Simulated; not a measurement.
# AlF2HO: molecular dynamics

The plan is to follow the molecule's vibrations and see whether its bonds hold. The start is relaxed first. Runs: 150 steps of 0.5 fs under a Langevin thermostat at 300 K; 150 steps of 0.5 fs at constant energy, with velocities drawn for 400 K.

Program: an electronic-structure code. Level of theory: RKS PBE-D4/6-31G. These are calculated values, not measurements.

## Step 1: The system as given

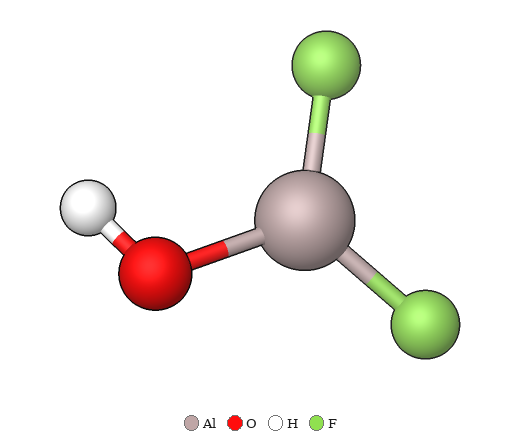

The starting structure, seen from a chosen angle (aluminium light grey, oxygen red, hydrogen white, fluorine green).

Coordinates:

```xyz
5

Al    0.0000    0.0000    0.0000
O     0.0000    0.0000    1.7800
H    -0.9095   -0.2814    2.1171
F     1.4635    0.0000   -0.8450
F    -1.4635    0.0000   -0.8450
```

## Step 2: Relaxing the start

The input, input.yaml:

```yaml
crystal:
  periodic: [false, false, false]
  atoms:
    - { symbol: Al, position_ang: [0.0, 0.0, 0.0] }
    - { symbol: O, position_ang: [0.0, 0.0, 1.78] }
    - { symbol: H, position_ang: [-0.9095, -0.2814, 2.1171] }
    - { symbol: F, position_ang: [1.4635, 0.0, -0.845] }
    - { symbol: F, position_ang: [-1.4635, 0.0, -0.845] }
basis:
  gaussian: { orbitals: "6-31G" }
hamiltonian:
  xc: pbe
  dispersion: d4
relax:
  f_tol: 0.02
  max_steps: 40
```

Run with:

```
> dft run input.yaml --threads 1 --pin off --max-ram 2048MiB --backend cpu --events-out ev --progress --plain --runs-dir out
```

Log (excerpt; [...] marks lines left out):

```text
Warning: RAYON_NUM_THREADS=1 ignored (pool sized by the plan → 1); use --threads N
[...]
Functional definition: PBE
[...]
514 factors; their error is unknown
[...]
mean field -14084.82179395 eV, -517.6076538925 hartree, gradient 3.6e-5 eV, S^2 0.000000; 0 other end points of the search recorded, 0 dependent functions left out
[...]
reference -14084.82184034 eV, -517.6076555975 hartree; 20, 20 occupied and 22, 22 virtual orbitals, 514 factors
relax step   1: F+E_penalty+E_count = -14084.88899606 eV  Δ(F+E_penalty+E_count) = +0.000e0 eV  max|allowed force component| = 1.168e0 eV/Å  Δτ_max = 0.0000 Å  (22 SCF iters, accepted)
[...]
relax step   3: F+E_penalty+E_count = -14084.98329347 eV  Δ(F+E_penalty+E_count) = -3.703e-2 eV  max|allowed force component| = 7.762e-1 eV/Å  Δτ_max = 0.1122 Å  (29 SCF iters, accepted)
[...]
relax step   5: F+E_penalty+E_count = -14085.04448319 eV  Δ(F+E_penalty+E_count) = -1.541e-3 eV  max|allowed force component| = 8.416e-1 eV/Å  Δτ_max = 0.0272 Å  (21 SCF iters, accepted)
[...]
relax step   7: F+E_penalty+E_count = -14085.05452881 eV  Δ(F+E_penalty+E_count) = -1.901e-3 eV  max|allowed force component| = 4.248e-1 eV/Å  Δτ_max = 0.0653 Å  (20 SCF iters, accepted)
[...]
relax step   9: F+E_penalty+E_count = -14084.87170971 eV  Δ(F+E_penalty+E_count) = +1.861e-1 eV  max|allowed force component| = 2.558e0 eV/Å  Δτ_max = 0.1998 Å  (28 SCF iters, rejected (line search))
[...]
relax step  10: F+E_penalty+E_count = -14085.05784851 eV  Δ(F+E_penalty+E_count) = -2.131e-5 eV  max|allowed force component| = 1.973e-2 eV/Å  Δτ_max = 0.0019 Å  (20 SCF iters, accepted)
514 factors; their error is unknown
mean field -14084.99032255 eV, -517.6138472044 hartree, gradient 1.0e-5 eV, S^2 0.000000; 1 other end points of the search recorded, 0 dependent functions left out
[...]
reference -14084.99036861 eV, -517.6138488970 hartree; 20, 20 occupied and 22, 22 virtual orbitals, 514 factors
Total energy: -14085.05789457 eV, -517.6163304302 hartree
Atom 0 at    -0.061076    -0.027743    -0.031996 Å, force     0.006611     0.003797     0.004952 eV/Å
Atom 1 at    -0.171866    -0.120666     1.648341 Å, force    -0.005066    -0.003124     0.016779 eV/Å
Atom 2 at    -0.715608    -0.180346     2.440234 Å, force     0.006957     0.001817    -0.019726 eV/Å
Atom 3 at     1.463569     0.055108    -0.789561 Å, force    -0.004191    -0.001238     0.000868 eV/Å
Atom 4 at    -1.424519    -0.007753    -1.059918 Å, force    -0.004310    -0.001251    -0.002872 eV/Å
Dipole moment:    -0.278935    -0.038249     0.525185 e Å
```

Run time: 12 s. Hardware: 1 thread of Arm Neoverse V1, shared host; peak memory 0.12 GiB.

Step by step:

```csv
step,energy from step 1 (eV),largest force component (eV/Å)
1,0.0000,1.1678
2,-0.0573,0.9749
3,-0.0943,0.7762
4,-0.1539,0.5783
5,-0.1555,0.8416
6,-0.1636,0.2861
7,-0.1655,0.4248
8,-0.1688,0.0153
9x,0.0173,2.5578
10,-0.1689,0.0197
```

Step 1 is the start. 1 step was tried and not accepted (marked x).

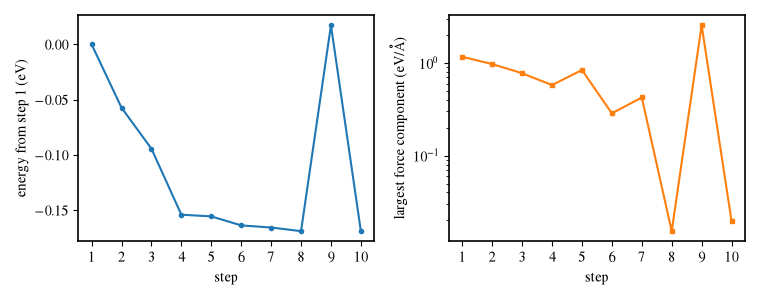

How energy and force went from step to step.

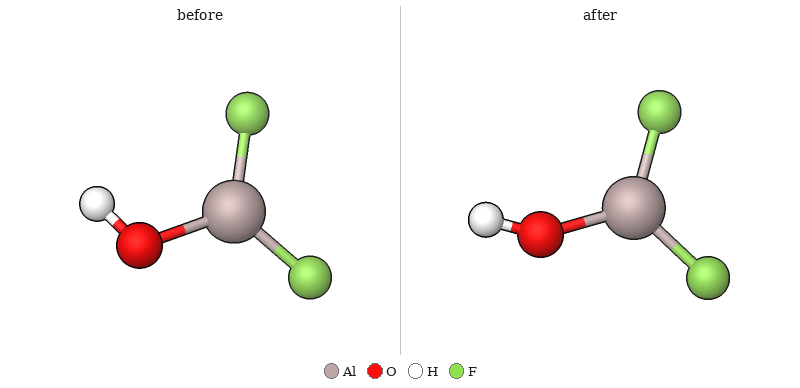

The structure before (left) and after (right), drawn at the same scale.

After: Bond lengths: Al1–O2 1.687 Å, O2–H3 0.962 Å, Al1–F4 1.704 Å, Al1–F5 1.708 Å. Angles: Al1–O2–H3 149.3°, O2–Al1–F4 120.3°, O2–Al1–F5 123.2°, F4–Al1–F5 116.5°.

## Step 3: Run 1

150 steps of 0.5 fs under a Langevin thermostat at 300 K, from the relaxed start.

The input, input.yaml:

```yaml
crystal:
  periodic: [false, false, false]
  atoms:
    - { symbol: Al, position_ang: [-0.061076, -0.027743, -0.031996] }
    - { symbol: O, position_ang: [-0.171866, -0.120666, 1.648341] }
    - { symbol: H, position_ang: [-0.715608, -0.180346, 2.440234] }
    - { symbol: F, position_ang: [1.463569, 0.055108, -0.789561] }
    - { symbol: F, position_ang: [-1.424519, -0.007753, -1.059918] }
basis:
  gaussian: { orbitals: "6-31G" }
hamiltonian:
  xc: pbe
  dispersion: d4
md:
  timestep: 0.5
  n_steps: 150
  ensemble: nvt_langevin
  temperature: 300.0
  initial_velocities: maxwell_boltzmann
  seed: 260975
  friction: 0.01
```

Run with:

```
> dft run input.yaml --threads 1 --pin off --max-ram 2048MiB --backend cpu --events-out ev --progress --plain --runs-dir out
```

Log (excerpt; [...] marks lines left out):

```text
Warning: RAYON_NUM_THREADS=1 ignored (pool sized by the plan → 1); use --threads N
[...]
Functional definition: PBE
[...]
514 factors; their error is unknown
[...]
mean field -14084.99032256 eV, -517.6138472047 hartree, gradient 1.4e-5 eV, S^2 0.000000; 0 other end points of the search recorded, 0 dependent functions left out
[...]
reference -14084.99036854 eV, -517.6138488944 hartree; 20, 20 occupied and 22, 22 virtual orbitals, 514 factors
md step     0: t =     0.00 fs  T =   240.0 K  F+E_penalty+E_count = -14085.05784852 eV  E_kin = 0.155112 eV  (24 SCF iters)
[...]
md step    19: t =     9.50 fs  T =   203.0 K  F+E_penalty+E_count = -14085.02505128 eV  E_kin = 0.131203 eV  (22 SCF iters)
[...]
md step    38: t =    19.00 fs  T =   180.4 K  F+E_penalty+E_count = -14085.00846904 eV  E_kin = 0.116581 eV  (22 SCF iters)
[...]
md step    57: t =    28.50 fs  T =    67.3 K  F+E_penalty+E_count = -14084.98601656 eV  E_kin = 0.043522 eV  (22 SCF iters)
[...]
md step    74: t =    37.00 fs  T =   201.8 K  F+E_penalty+E_count = -14084.98420083 eV  E_kin = 0.130396 eV  (23 SCF iters)
md step    75: t =    37.50 fs  T =   190.8 K  F+E_penalty+E_count = -14084.98074140 eV  E_kin = 0.123327 eV  (21 SCF iters)
```

## Step 4: The log goes on: dynamics from the start

The log, continued (excerpt; [...] marks lines left out):

```text
md step    76: t =    38.00 fs  T =   192.5 K  F+E_penalty+E_count = -14084.98236114 eV  E_kin = 0.124419 eV  (20 SCF iters)
[...]
md step    94: t =    47.00 fs  T =   274.0 K  F+E_penalty+E_count = -14084.97582927 eV  E_kin = 0.177114 eV  (22 SCF iters)
[...]
md step   112: t =    56.00 fs  T =   350.7 K  F+E_penalty+E_count = -14084.98031284 eV  E_kin = 0.226679 eV  (22 SCF iters)
[...]
md step   130: t =    65.00 fs  T =   342.6 K  F+E_penalty+E_count = -14084.95472408 eV  E_kin = 0.221398 eV  (23 SCF iters)
[...]
md step   148: t =    74.00 fs  T =   355.0 K  F+E_penalty+E_count = -14084.94678608 eV  E_kin = 0.229442 eV  (23 SCF iters)
[...]
md step   149: t =    74.50 fs  T =   374.1 K  F+E_penalty+E_count = -14084.95527239 eV  E_kin = 0.241803 eV  (23 SCF iters)
[...]
md step   150: t =    75.00 fs  T =   361.2 K  F+E_penalty+E_count = -14084.96124421 eV  E_kin = 0.233422 eV  (24 SCF iters)
Total energy: -14084.96129043 eV, -517.6127802935 hartree
Atom 0 at    -0.006262    -0.037208    -0.086247 Å, force     0.847348    -0.100160    -0.433338 eV/Å
Atom 1 at    -0.027837    -0.239289     1.631761 Å, force     0.300425     0.219936    -0.068135 eV/Å
Atom 2 at     0.760187    -0.054679     2.189022 Å, force    -0.289372    -0.108170     0.123197 eV/Å
Atom 3 at     1.443837     0.288998    -0.969619 Å, force    -0.253290     0.044617     0.403447 eV/Å
Atom 4 at    -1.294808    -0.347519    -1.130487 Å, force    -0.605111    -0.056223    -0.025170 eV/Å
Dipole moment:     0.245585     0.146362     0.474344 e Å
```

Run time: 2.3 min. Hardware: 1 thread of Arm Neoverse V1, shared host; peak memory 0.091 GiB.

## Step 5: What the atoms did

One step in 8; energies are changes from step 0:

```csv
time (fs),T (K),potential energy change (meV/atom)
0.0,240,0.0
4.0,249,2.1
8.0,185,5.6
12.0,182,7.8
16.0,188,9.4
20.0,184,10.8
24.0,125,12.2
28.0,62,13.9
32.0,177,13.3
36.0,192,11.9
40.0,233,10.6
44.0,285,11.4
48.0,300,13.7
52.0,303,16.4
56.0,351,15.5
60.0,410,13.5
64.0,393,20.2
68.0,315,21.9
72.0,329,24.8
75.0,361,19.3
```

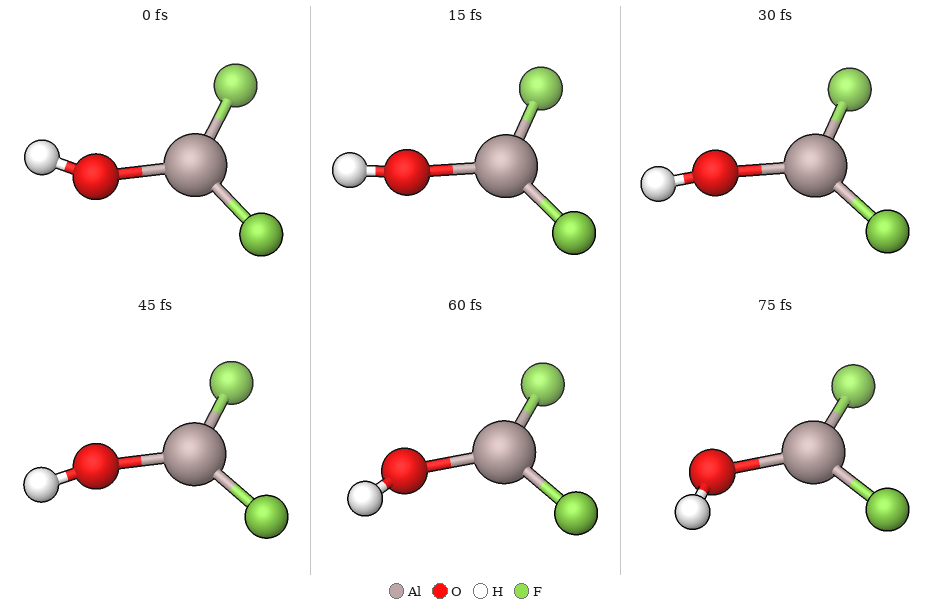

Six frames of the run, seen from a chosen angle. Sticks join atoms within a bonding distance in each frame.

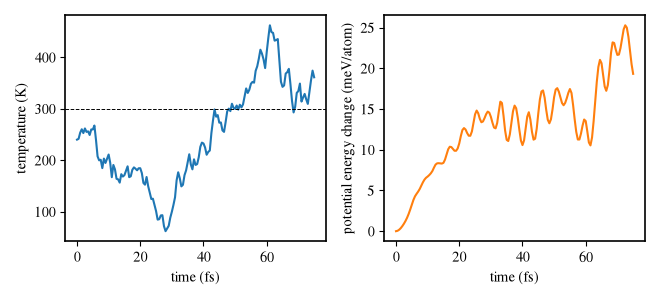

Time series of the run, each on its own scale. The dashed line is the set temperature.

(Part 1 of 2 ends here.)
